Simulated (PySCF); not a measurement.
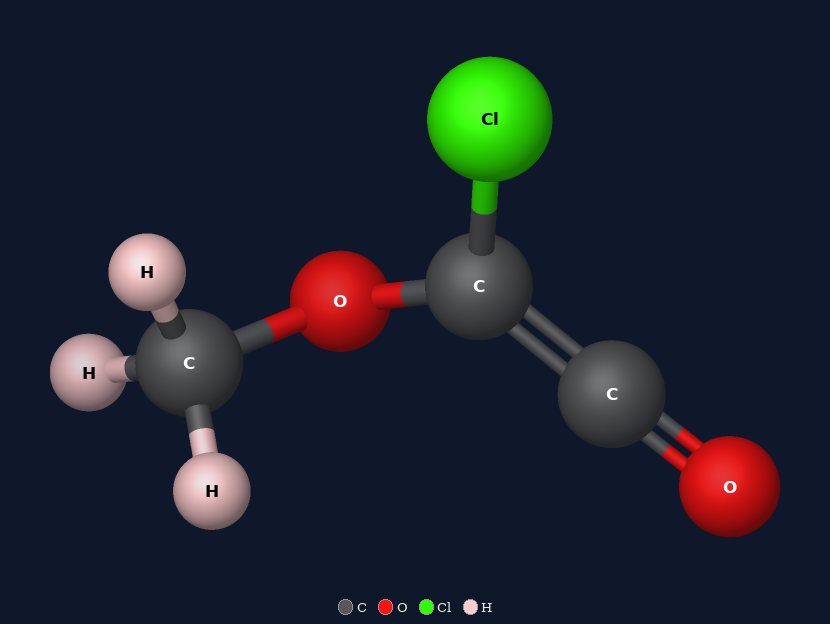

The picture shows a molecular structure as a ball-and-stick model.

Computed geometry: PBE0-D3(BJ)/def2-SVP optimisation. No frequency run is at hand to confirm it as a minimum.

Identify the structure.

Formula C3H3ClO2. Its SMILES string is `COC(Cl)=C=O`. It has no ring. Among its groups: ether, C–Cl bond. This geometry has C1 symmetry. Coordination: 1 C tetrahedral; 1 O bent; 1 C trigonal planar; 1 C linear.

The PBE0-D3(BJ)/def2-SVP geometry optimisation behind this (9 atoms in its input) took 33 s (wall time) on one thread of Arm Neoverse V2, with a peak memory of 0.42 GiB. The host was shared with other jobs.
